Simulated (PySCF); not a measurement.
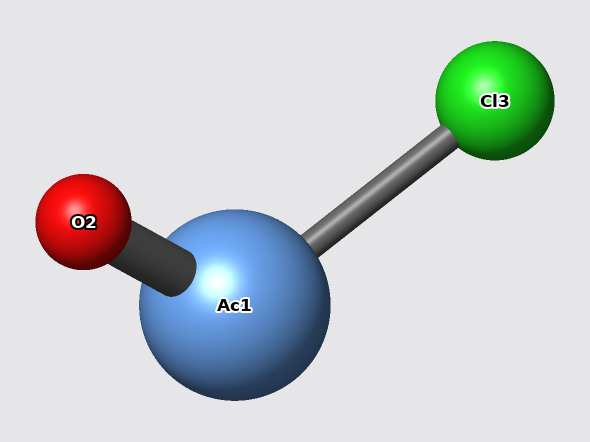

The thickness of each stick grows with its Mayer bond order. Charge 0, singlet. The computed structure is the end point of a B3LYP/RSC97/def2-SVP with core potentials optimisation. Computed with B3LYP/RSC97/def2-SVP, core potentials on Ac (PySCF 2.14.0).

List the Mayer bond orders of Ac1–O2, Ac1–Cl3.

| bond | Mayer order | length (Å) |
| --- | --- | --- |
| Ac1–O2 | 2.38 | 1.966 |
| Ac1–Cl3 | 1.21 | 2.749 |

The search tried a few shapes and spins; others may lie lower.

Time and hardware: the PySCF run behind this (3 atoms in its input) took 96 s on 2 threads of Arm Neoverse V2. The host was shared, so the time is rough.
